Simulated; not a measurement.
# Chromium, beta-Sn type under revPBE: from relaxation to bulk modulus

The plan for chromium in the beta-Sn type structure: relax it, solve it on a dense k-mesh, then scale the cell to 7 volumes from 88 to 112 % of the relaxed one and try a fit of the equation of state. The start is antiferromagnetic (alternate layers). The k-meshes are 14×14×10 for the relaxation; 24×24×13 for the dense run; 17×17×9 for the volumes.

Program: an electronic-structure code. Level of theory: DFT revPBE, plane waves (420 eV) with PAW, scalar-relativistic; PAW files made under PBE, frozen cores solved again for the functional. These are calculated values, not measurements.

### Step 1. The structure to begin with

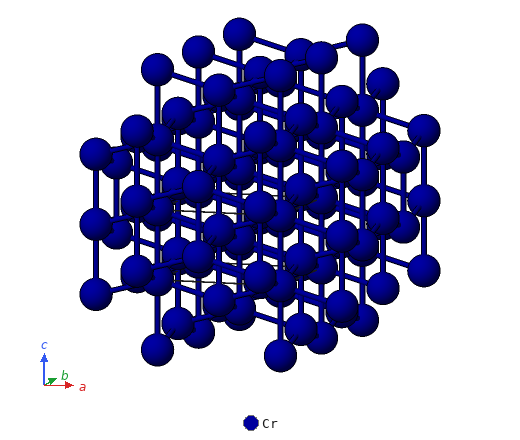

The structure, seen slightly off an axis (chromium blue). 1×2×2 conventional cells are drawn; the run uses a primitive one. Any atoms on the faces are drawn again on the opposite ones, and bonded neighbours outside are added.

Structure file:

```cif
data_structure
_symmetry_space_group_name_H-M 'P 1'
_symmetry_Int_Tables_number 1
_cell_length_a 3.4249
_cell_length_b 3.4249
_cell_length_c 3.4249
_cell_angle_alpha 97.454
_cell_angle_beta 97.454
_cell_angle_gamma 137.779
_cell_volume 25.18
loop_
_atom_site_label
_atom_site_type_symbol
_atom_site_fract_x
_atom_site_fract_y
_atom_site_fract_z
_atom_site_occupancy
Cr1 Cr 0.00000 0.00000 0.00000 1
Cr2 Cr 0.75000 0.25000 0.50000 1
```

The atoms start with moments of +1.5, -1.5 μB.

### Step 2. Relaxation of the cell

Contents of input.yaml:

```yaml
crystal:
  lattice:
    - [-2.2592229202, 2.2592229202, 1.2335357144]
    - [2.2592229202, -2.2592229202, 1.2335357144]
    - [2.2592229202, 2.2592229202, -1.2335357144]
  atoms:
    - { symbol: Cr, position: [0.0, 0.0, 0.0], spin: 1.5 }
    - { symbol: Cr, position: [0.75, 0.25, 0.5], spin: -1.5 }
hamiltonian:
  xc: revpbe
  pseudopotentials:
    kind: paw
    paw:
      Cr: "pseudopotentials/Cr.paw"
basis:
  ecutwfc: 420
  fft_grid_basis: typed
kpoints:
  mp_grid: { grid: [14, 14, 10], shift: [0, 0, 0] }
magnetization:
  spin_polarized: true
scf:
  occupations: { method: fermi_dirac, width: 0.05 }
relax:
  max_steps: 60
  f_tol: 0.01
  cell: {}
```

Launch:

```bash
> dft run input.yaml --threads 2 --pin off --max-ram 5120MiB --backend cpu --events-out ev --progress --plain --runs-dir out
```

Output:

```text
Warning: crystal.symmetry: narrowed to the stabiliser of the k-point mesh — unitary ops 8 → 2; excluded 6 operations that carry a point of the 14×14×10 mesh (shift [0, 0, 0]) off the mesh (the run samples exactly the mesh kpoints.mp_grid names, as under crystal.symmetry.detect: false, and its converged state has the mesh's symmetry, not the crystal's; ε∞, the Born charges and the force constants of a linear response (`dielectric:` by the response, `phonons.method: dfpt`) are averaged over those of the crystal's operations that the state keeps within a tolerance, where `mesh_tensors`, `unaveraged_element` or `gamma_mean_max_change_ev_ang2` stands beside them; a row that `dielectric.field_direction` solves alone is averaged likewise, with nothing beside; a Γ-centred mesh of equal divisions is mapped onto itself by every operation and keeps the whole group, as does a half-shifted one under kpoints.further_shifts: images)
Warning: RAYON_NUM_THREADS=2 ignored (pool sized by the plan → 2); use --threads N
Engine: dft, aarch64-unknown-linux-gnu
Pseudopotentials: kind: paw
Pseudopotential: Cr, paw, valence charge 14, recommended cutoff 420 eV (normal), <dir>
Functional definition: revPBE
  parameter kappa = 1.245
  parameter beta = 0.06672455060314922
  exchange = pbe_x(kappa = kappa, mu = beta*pi^2/3)
  correlation = pbe_c(beta = beta)
Crystal: 2 atoms, lattice volume = 25.184 Å³
Basis set: ecut = 420 eV, 501 PW (Γ), exchange–correlation on 48×48×48 points (8 copies of the dense FFT grid, shifted against one another)
Bands: 20, of which v1, the nominal top of the filled ones, is band 14 counted from 1 (13 counted from 0)
Symmetry: 2 space group operations
k-points: 534 of 1960 (time reversal used)
Non-local potential: Cr, projectors of the file, l = 0: 3, l = 1: 2, l = 2: 3, l = 3: 1
PAW form: soft (Blöchl's): semilocal exchange-correlation on the pseudo side does not see the compensation charge
PAW frozen core: Cr, regenerated for the run's functional, and the local potential with it (the file was generated under x = pbe(κ = 0.804, μ = 0.2195149727645171), c = pbe(β = 0.06672455060314922))
PAW one-centre angular grid: Cr, 590 points (default); XC on 64 Gauss nodes
Initial density: superposition of atomic densities (chi_scale 0.1, normalization cell)
Starting moments: Σ|m| = 3 μB on 2 of 2 sites
Initial wavefunctions: pseudopotential atomic-orbital guess
Functional: x = revpbe(κ = 1.245, μ = 0.2195149727645171), c = pbe(β = 0.06672455060314922)
SCF iter   1: F=—  HF=-6763.713367 eV  |F-HF|=—  |Δ(HF+E_count)|=         —  Δρ=9.58e-2 (↑9.58e-2 ↓9.58e-2)  dr2=7.34e0  dr2_m=1.04e-1  M=0.000 μB ∫|m|=2.167 μB  β_m=0.30  ethr=3.10e-3  ⟨swp⟩=3.8  Hψ=75758  notcnv=0
Mixer restart at iter 1: flushing history
preconditioner: auto → none  [metal: Δε(μ)=0.002 eV  Ē_g=5.383 eV  σ=0.050 eV  W_gap=0.01  n_scr=4 (ndim 8)  ℏωp=25.6 eV  f_vac=0.000  D(μ)=2.47/eV (n_scr^D=36)  sad-step TF]
SCF iter   2: F=—  HF=-6761.207193 eV  |F-HF|=—  |Δ(HF+E_count)|=    2.51e0  Δρ=5.18e-2 (↑5.18e-2 ↓5.18e-2)  dr2=2.29e0  dr2_m=2.37e-2  M=0.000 μB ∫|m|=2.221 μB  β_m=0.45  ethr=3.10e-3  ⟨swp⟩=2.3  Hψ=47395  notcnv=0  defer=408
SCF iter   3: F=—  HF=-6760.329162 eV  |F-HF|=—  |Δ(HF+E_count)|=   8.78e-1  Δρ=1.19e-2 (↑1.19e-2 ↓1.19e-2)  dr2=4.54e-2  dr2_m=1.10e-3  M=0.000 μB ∫|m|=2.227 μB  β_m=0.65  ethr=3.10e-3  ⟨swp⟩=2.3  Hψ=39452  notcnv=0  defer=400
SCF iter   4: F=—  HF=-6760.428487 eV  |F-HF|=—  |Δ(HF+E_count)|=         —  Δρ=2.97e-2 (↑2.97e-2 ↓2.97e-2)  dr2=2.88e-3  dr2_m=2.02e-1  M=-0.000 μB ∫|m|=1.570 μB  β_m=0.65  ethr=1.62e-4  ⟨swp⟩=2.3  Hψ=49340  notcnv=0  defer=216
Mixer restart at iter 4: flushing history
SCF iter   5: F=—  HF=-6760.420777 eV  |F-HF|=—  |Δ(HF+E_count)|=   7.71e-3  Δρ=2.05e-2 (↑2.05e-2 ↓2.05e-2)  dr2=2.76e-3  dr2_m=9.57e-2  M=0.000 μB ∫|m|=1.349 μB  β_m=0.64  ethr=1.03e-5  ⟨swp⟩=2.0  Hψ=42528  notcnv=0  defer=216
SCF iter   6: F=—  HF=-6760.453483 eV  |F-HF|=—  |Δ(HF+E_count)|=   3.27e-2  Δρ=1.90e-2 (↑1.90e-2 ↓1.90e-2)  dr2=6.35e-2  dr2_m=6.30e-2  M=-0.000 μB ∫|m|=0.796 μB  β_m=0.58  ethr=9.85e-6  ⟨swp⟩=3.0  Hψ=47340  notcnv=0  defer=216
SCF iter   7: F=—  HF=-6760.425617 eV  |F-HF|=—  |Δ(HF+E_count)|=   2.79e-2  Δρ=5.37e-3 (↑5.34e-3 ↓5.37e-3)  dr2=5.60e-4  dr2_m=6.31e-3  M=0.000 μB ∫|m|=0.449 μB  β_m=0.79  ethr=9.85e-6  ⟨swp⟩=2.4  Hψ=50067  notcnv=0  defer=168
SCF iter   8: F=—  HF=-6760.428304 eV  |F-HF|=—  |Δ(HF+E_count)|=   2.69e-3  Δρ=2.02e-3 (↑2.02e-3 ↓1.86e-3)  dr2=5.40e-4  dr2_m=6.73e-4  M=-0.000 μB ∫|m|=0.131 μB  β_m=0.89  ethr=2.00e-6  ⟨swp⟩=2.8  Hψ=48902  notcnv=0  defer=144
SCF iter   9: F=—  HF=-6760.428720 eV  |F-HF|=—  |Δ(HF+E_count)|=   4.17e-4  Δρ=8.13e-4 (↑8.13e-4 ↓4.67e-4)  dr2=4.77e-4  dr2_m=7.45e-6  M=-0.000 μB ∫|m|=0.021 μB  β_m=0.58  ethr=1.93e-6  ⟨swp⟩=2.6  Hψ=39933  notcnv=0  defer=144
SCF iter  10: F=—  HF=-6760.428693 eV  |F-HF|=—  |Δ(HF+E_count)|=   2.70e-5  Δρ=1.80e-4 (↑9.74e-5 ↓1.80e-4)  dr2=3.25e-6  dr2_m=3.79e-6  M=-0.000 μB ∫|m|=0.021 μB  β_m=0.65  ethr=1.70e-6  ⟨swp⟩=2.1  Hψ=25533  notcnv=0  defer=144
SCF iter  11: F=—  HF=-6760.428700 eV  |F-HF|=—  |Δ(HF+E_count)|=   6.91e-6  Δρ=1.10e-4 (↑1.10e-4 ↓1.06e-4)  dr2=8.53e-8  dr2_m=2.64e-6  M=-0.000 μB ∫|m|=0.010 μB  β_m=0.83  ethr=1.16e-8  ⟨swp⟩=2.5  Hψ=33619  notcnv=0  defer=144
SCF iter  12: F=—  HF=-6760.428702 eV  |F-HF|=—  |Δ(HF+E_count)|=   1.49e-6  Δρ=3.41e-5 (↑3.41e-5 ↓2.90e-5)  dr2=4.53e-8  dr2_m=2.18e-7  M=-0.000 μB ∫|m|=0.002 μB  β_m=0.91  ethr=3.05e-10  ⟨swp⟩=3.0  Hψ=43566  notcnv=0  defer=144
SCF iter  13: F=—  HF=-6760.428702 eV  |F-HF|=—  |Δ(HF+E_count)|=   6.63e-8  Δρ=8.42e-6 (↑6.91e-6 ↓8.42e-6)  dr2=2.04e-8  dr2_m=1.07e-8  M=-0.000 μB ∫|m|=0.001 μB  β_m=0.84  ethr=1.62e-10  ⟨swp⟩=2.0  Hψ=36988  notcnv=0  defer=144
SCF iter  14: F=—  HF=-6760.428702 eV  |F-HF|=—  |Δ(HF+E_count)|=   1.52e-9  Δρ=2.75e-6 (↑2.48e-6 ↓2.75e-6)  dr2=5.53e-9  dr2_m=5.67e-10  M=-0.000 μB ∫|m|=0.000 μB  β_m=0.69  ethr=7.29e-11  ⟨swp⟩=2.6  Hψ=37222  notcnv=0  defer=144
SCF iter  15: F=—  HF=-6760.428702 eV  |F-HF|=—  |Δ(HF+E_count)|=   1.37e-9  Δρ=1.21e-6 (↑1.21e-6 ↓1.18e-6)  dr2=5.75e-10  dr2_m=1.33e-10  M=0.000 μB ∫|m|=0.000 μB  β_m=0.85  ethr=1.98e-11  ⟨swp⟩=2.0  Hψ=27822  notcnv=0  defer=144
SCF iter  16: F=-6760.428702 eV  HF=-6760.428702 eV  |F-HF|=1.55e-11  |Δ(HF+E_count)|=  1.36e-10  Δρ=1.79e-7 (↑1.79e-7 ↓1.36e-7)  dr2=1.61e-11  dr2_m=9.59e-13  M=-0.000 μB ∫|m|=0.000 μB  ethr=2.06e-12  ⟨swp⟩=1.0  Hψ=65469  notcnv=0
WARN: the starting moments were not kept: the SCF closed with an absolute magnetisation of 9.9e-6 μB, where they sum to 3 μB in size (2 sites). That is at most 0.1 of that sum. Measured as dr2_m measures the in/out step, that magnetisation stands 4.8e-11 eV from none, at or under the dr2_threshold of 1.0e-7 eV: it is no larger than a step whose dr2_m would equal this threshold. The system may hold no moment; this SCF shows only that its start led to no more than that. To try another start: raise the starting moments (crystal.atoms[].spin, magnetization.per_species, magnetization.initial_magnetization, or on a non-collinear deck that types none of these the spinor_matrix: blocks that start its atoms; where the total moment is fixed, keep their sum and leave initial_magnetization as it is; typed ones take the place of any that the run laid by itself, positive ones on a crystal's lanthanoids without a Hubbard term where scf.initial_density.shell_occupations: [] is typed) or, if the notice of its spin-set hold's release reads "site moments contracting" or "site moments show no strong build", lengthen the hold (scf.mixing.spin_hold: { on: { confirm: 4 } }). Each may lead to a state that holds a moment. A second SCF, from the converged charge density, with the starting moments and any scf.initial_density.shell_occupations laid on it anew, would have followed, and was not run: the deck does not ask for one (magnetization.retry_lost_moments is false, the default). To let it run, set magnetization.retry_lost_moments: true and run the deck again, where that key's refused combinations let it; where memory then withholds it, that run's warning says so.
SCF 1 converged in 16 iterations: F = -6760.428702 eV  dr2 = 1.61e-11
relax step   1: F+E_penalty+E_count = -6760.42870176 eV  Δ(F+E_penalty+E_count) = +0.000e0 eV  max|allowed force component| = 7.043e-4 eV/Å  Δτ_max = 0.0000 Å  P = -0.648 GPa  Ω = 25.184 Å³  (16 SCF iters, dr2 threshold 1.00e-7 eV, accepted)
[... from here on, the SCF cycles and remarks between the steps are left out ...]
relax step   2: F+E_penalty+E_count = -6760.42896212 eV  Δ(F+E_penalty+E_count) = -2.604e-4 eV  max|allowed force component| = 2.788e-4 eV/Å  Δτ_max = 0.0001 Å  P = -0.169 GPa  Ω = 25.122 Å³  energy of the carried Pulay correction = +3.469e-5 eV  (9 SCF iters, dr2 threshold 2.00e-7 eV, accepted)
relax step   3: F+E_penalty+E_count = -6760.42907017 eV  Δ(F+E_penalty+E_count) = -1.081e-4 eV  max|allowed force component| = 4.110e-4 eV/Å  Δτ_max = 0.0001 Å  P = +0.088 GPa  Ω = 25.088 Å³  energy of the carried Pulay correction = +5.304e-5 eV  (9 SCF iters, dr2 threshold 2.00e-7 eV, accepted)
relax step   4: F+E_penalty+E_count = -6760.42959159 eV  Δ(F+E_penalty+E_count) = -5.214e-4 eV  max|allowed force component| = 2.059e-3 eV/Å  Δτ_max = 0.0004 Å  P = +0.514 GPa  Ω = 25.032 Å³  energy of the carried Pulay correction = +8.317e-5 eV  (10 SCF iters, dr2 threshold 2.00e-7 eV, accepted)
relax step   5: F+E_penalty+E_count = -6760.45545973 eV  Δ(F+E_penalty+E_count) = -2.587e-2 eV  max|allowed force component| = 1.502e-2 eV/Å  Δτ_max = 0.0015 Å  P = +3.120 GPa  Ω = 24.680 Å³  energy of the carried Pulay correction = +2.755e-4 eV  (12 SCF iters, dr2 threshold 2.00e-7 eV, accepted)
relax step   6: F+E_penalty+E_count = -6760.62323007 eV  Δ(F+E_penalty+E_count) = -1.678e-1 eV  max|allowed force component| = 1.666e-2 eV/Å  Δτ_max = 0.0025 Å  P = +5.359 GPa  Ω = 24.253 Å³  energy of the carried Pulay correction = +5.128e-4 eV  (12 SCF iters, dr2 threshold 2.00e-7 eV, accepted)
relax step   7: F+E_penalty+E_count = -6760.94083093 eV  Δ(F+E_penalty+E_count) = -3.176e-1 eV  max|allowed force component| = 1.089e-2 eV/Å  Δτ_max = 0.0015 Å  P = +4.019 GPa  Ω = 24.037 Å³  energy of the carried Pulay correction = +6.348e-4 eV  (11 SCF iters, dr2 threshold 2.00e-7 eV, accepted)
relax step   8: F+E_penalty+E_count = -6761.24605104 eV  Δ(F+E_penalty+E_count) = -3.052e-1 eV  max|allowed force component| = 9.605e-3 eV/Å  Δτ_max = 0.0001 Å  P = +0.984 GPa  Ω = 23.919 Å³  energy of the carried Pulay correction = +7.061e-4 eV  (11 SCF iters, dr2 threshold 2.00e-7 eV, accepted)
relax step   9: F+E_penalty+E_count = -6761.39686426 eV  Δ(F+E_penalty+E_count) = -1.508e-1 eV  max|allowed force component| = 2.960e-3 eV/Å  Δτ_max = 0.0051 Å  P = -0.275 GPa  Ω = 23.604 Å³  energy of the carried Pulay correction = +8.891e-4 eV  (11 SCF iters, dr2 threshold 2.00e-7 eV, accepted)
relax step  10: F+E_penalty+E_count = -6761.40041180 eV  Δ(F+E_penalty+E_count) = -3.548e-3 eV  max|allowed force component| = 8.051e-4 eV/Å  Δτ_max = 0.0010 Å  P = +0.132 GPa  Ω = 23.520 Å³  energy of the carried Pulay correction = +9.405e-4 eV  (8 SCF iters, dr2 threshold 2.00e-7 eV, accepted)
relax step  11: F+E_penalty+E_count = -6761.40043422 eV  Δ(F+E_penalty+E_count) = -2.242e-5 eV  max|allowed force component| = 2.537e-4 eV/Å  Δτ_max = 0.0002 Å  P = +0.009 GPa  Ω = 23.535 Å³  energy of the carried Pulay correction = +9.320e-4 eV  (7 SCF iters, dr2 threshold 2.00e-7 eV, accepted)
relax step  12: F+E_penalty+E_count = -6761.40043478 eV  Δ(F+E_penalty+E_count) = -5.674e-7 eV  max|allowed force component| = 1.899e-4 eV/Å  Δτ_max = 0.0002 Å  P = +0.001 GPa  Ω = 23.535 Å³  energy of the carried Pulay correction = +9.321e-4 eV  (7 SCF iters, dr2 threshold 6.57e-9 eV, accepted)
relax step  13: F+E_penalty+E_count = -6761.47498556 eV  Δ(F+E_penalty+E_count) = -7.455e-2 eV  max|allowed force component| = 3.632e-5 eV/Å  Δτ_max = 0.0000 Å  P = +4.205 GPa  Ω = 23.535 Å³  stress off target by 1.15e1 GPa  SCF on the basis re-selected at this cell (its energy is not comparable with the rows above)  (11 SCF iters)
relax step  14: F+E_penalty+E_count = -6761.49866770 eV  Δ(F+E_penalty+E_count) = -2.368e-2 eV  max|allowed force component| = 2.986e-3 eV/Å  Δτ_max = 0.0007 Å  P = +0.956 GPa  Ω = 23.811 Å³  energy of the carried Pulay correction = -1.740e-4 eV  (10 SCF iters, dr2 threshold 2.00e-7 eV, accepted)
relax step  15: F+E_penalty+E_count = -6761.50136762 eV  Δ(F+E_penalty+E_count) = -2.700e-3 eV  max|allowed force component| = 7.981e-4 eV/Å  Δτ_max = 0.0007 Å  P = -0.009 GPa  Ω = 23.896 Å³  energy of the carried Pulay correction = -2.235e-4 eV  (9 SCF iters, dr2 threshold 2.00e-7 eV, accepted)
relax step  16: F+E_penalty+E_count = -6761.50143264 eV  Δ(F+E_penalty+E_count) = -6.502e-5 eV  max|allowed force component| = 2.991e-4 eV/Å  Δτ_max = 0.0001 Å  P = +0.011 GPa  Ω = 23.892 Å³  energy of the carried Pulay correction = -2.191e-4 eV  (6 SCF iters, dr2 threshold 2.00e-7 eV, accepted)
relax step  17: F+E_penalty+E_count = -6761.50176797 eV  Δ(F+E_penalty+E_count) = -3.353e-4 eV  max|allowed force component| = 2.914e-4 eV/Å  Δτ_max = 0.0000 Å  P = +0.032 GPa  Ω = 23.892 Å³  stress off target by 7.49e-2 GPa  SCF on the basis re-selected at this cell (its energy is not comparable with the rows above)  (8 SCF iters)
relax step  18: F+E_penalty+E_count = -6761.50176607 eV  Δ(F+E_penalty+E_count) = +1.899e-6 eV  max|allowed force component| = 1.203e-4 eV/Å  Δτ_max = 0.0001 Å  P = -0.017 GPa  Ω = 23.897 Å³  energy of the carried Pulay correction = -2.841e-6 eV  (7 SCF iters, dr2 threshold 1.40e-8 eV, accepted)
relax step  19: F+E_penalty+E_count = -6761.50176888 eV  Δ(F+E_penalty+E_count) = -2.808e-6 eV  max|allowed force component| = 1.195e-4 eV/Å  Δτ_max = 0.0000 Å  P = -0.017 GPa  Ω = 23.897 Å³  stress off target by 3.70e-2 GPa  SCF on the basis re-selected at this cell (its energy is not comparable with the rows above)  (5 SCF iters)
basis re-selected at this cell: Δ(F+E_penalty+E_count) = -2.808e-6 eV, ΔP = -0.000 GPa vs the last step (what re-selecting the basis moved, of the pressure what is left beyond the Pulay correction that the steps carried, after the strain that the cell walked since its last selection, with what the two solves' SCF thresholds leave and, on support functions, any second-order correction that the steps lacked; it is no measure of the basis error at this ecutwfc). This SCF's stress stands 3.70e-2 GPa from its target on what of the cell is left free (relax.cell.stress_tol is 5.00e-2 GPa) and its largest allowed force component is 1.19e-4 eV/Å (relax.f_tol is 1.00e-2 eV/Å): within both
SCF converged after 5 iterations
Magnetization: 0.0000 μB (14.0000 up, 14.0000 down)
Absolute magnetization: 0.0000 μB (∫|ρ↑−ρ↓|, with the PAW one-centre terms)
Spin contamination: 0.0000 ħ² per cell (⟨S²⟩ above its minimum at these occupations)
Per-site moments (μB) at R_I (Å): [(3.421417128740835e-7, 0.9911222063517774), (-3.4204833365429273e-7, 0.9911222063517774)]
Free energy (F): -6761.501769 eV
Harris-Foulkes:  -6761.501769 eV  (|F-HF|=4.55e-12)
Internal energy: -6761.488860 eV  (E = F + TS)
E sigma→0 (E₀):  -6761.495314 eV
Entropy (-TS):   -0.012909 eV (-6.454 meV/atom)
Fermi energy:    18.612521 eV
--- Per-component energies (eV) ---
  E_band       = -306.592109
  E_kinetic    = 686.132935
  E_local      = -2425.107188  (includes V_loc(G=0)·N_el)
  E_nonlocal   = 155.942556
  E_hartree    = 1055.829008
  E_xc         = -280.125335
  E_vxc        = -357.013159  (∫ρ·V_xc dr)
  E_paw        = -2396.196274  (= ΣΔE_a)
  E_vpaw       = -478.205989  (= ΣTr[D̂ρ^β])
  E_aug_tail   = 0.000805  (compensation charges beyond the density's cutoff)
  E_ewald      = -3557.892519
  E_core_change = -0.072849  (= ΣΔE_core)
  E_smearing   = -0.012909  (= −TS)
  E_closure    = 0.000000  (closes the sum)
  Σ components = -6761.501769   (vs F -6761.501769, Δ=0.00e0)
--- Forces (eV/Å), atoms counted from 1 ---
  atom   1  Cr    -0.00011947     0.00011947    -0.00000000
  atom   2  Cr     0.00011947    -0.00011947     0.00000000
  max |Σ_I F_I| component: 1.27e-10 eV/Å
--- Stress (GPa, compression-positive) ---
       -0.006617       0.000017       0.001479
        0.000017      -0.006617       0.001479
        0.001479       0.001479      -0.036899
  P = ⅓ Tr σ = -0.0167 GPa (-0.167 kbar)
--- Relaxed structure (16 steps of the walk, 16 accepted, 3 SCFs on fresh bases) ---
  F+E_penalty+E_count = -6761.50176888 eV   max|allowed force component| = 1.195e-4 eV/Å   (the final SCF, on the basis selected at the relaxed cell)
  cell:  # Å, volume = 23.8968 Å³
    - [-1.7405083105141217, 1.740395869398725, 1.2013602474923895]
    - [1.740395869398725, -1.7405083105141217, 1.2013602474923895]
    - [2.857285359956375, 2.857285359956375, -1.2015661836011793]
  atoms:
    - { symbol: Cr, position: [-3.0970198679938044e-5, 3.0970198679938044e-5, 0.0] }
    - { symbol: Cr, position: [0.7500309701986799, 0.2499690298013201, 0.49999999999999994] }
```

It took 12 min on 2 threads of Arm Neoverse V1, shared host; peak memory 0.8 GiB.

The steps of the relaxation:

```
step  energy change (meV/atom)  largest force (eV/Å)  pressure (GPa)  volume (Å³/atom)
   1                      0.00                0.0007           -0.65            12.592
   2                     -0.13                0.0003           -0.17            12.561
   3                     -0.18                0.0004            0.09            12.544
   4                     -0.44                0.0021            0.51            12.516
   5                    -13.38                0.0150            3.12            12.340
   6                    -97.26                0.0167            5.36            12.126
   7                   -256.06                0.0109            4.02            12.018
   8                   -408.67                0.0096            0.98            11.960
   9                   -484.08                0.0030           -0.28            11.802
  10                   -485.86                0.0008            0.13            11.760
  11                   -485.87                0.0003            0.01            11.767
  12                   -485.87                0.0002            0.00            11.767
  13                   -523.14                0.0000            4.21            11.767
  14                   -534.98                0.0030            0.96            11.905
  15                   -536.33                0.0008           -0.01            11.948
  16                   -536.37                0.0003            0.01            11.946
  17                   -536.53                0.0003            0.03            11.946
  18                   -536.53                0.0001           -0.02            11.948
  19                   -536.53                0.0001           -0.02            11.948
```

Steps that repeat a cell are solved on a basis chosen anew, so their changes of energy are no gain of the relaxation.

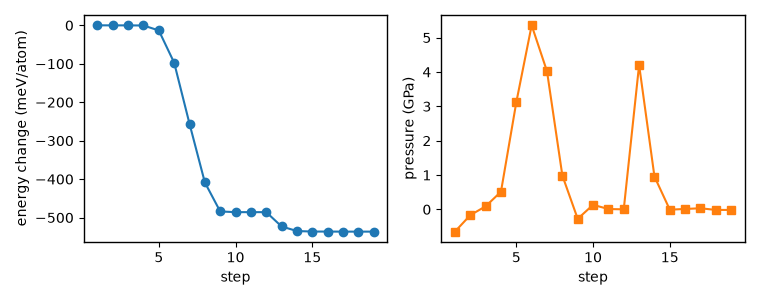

Energy and pressure over the accepted steps.

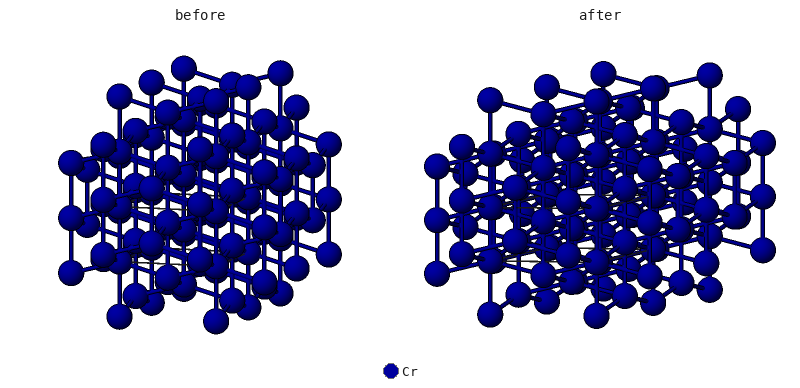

The structure before (left) and after (right), drawn at the same scale. The cells drawn are those of the first picture.

Changes in the cell that was computed:

|  | before | after | change |
| --- | --- | --- | --- |
| a (Å) | 3.425 | 2.739 | -20.0 % |
| b (Å) | 3.425 | 2.739 | -20.0 % |
| c (Å) | 3.425 | 4.216 | +23.1 % |
| α (°) | 97.45 | 97.18 | -0.3 % |
| β (°) | 97.45 | 97.18 | -0.3 % |
| γ (°) | 137.78 | 127.97 | -7.1 % |
| volume (Å³/atom) | 12.592 | 11.948 | -5.1 % |
| shortest distance (Å) | 2.342 | 2.403 | +2.6 % |
| space group (spins left aside) | I4_1/amd | Fddd | changed |

(Continued in part 2 of 2.)
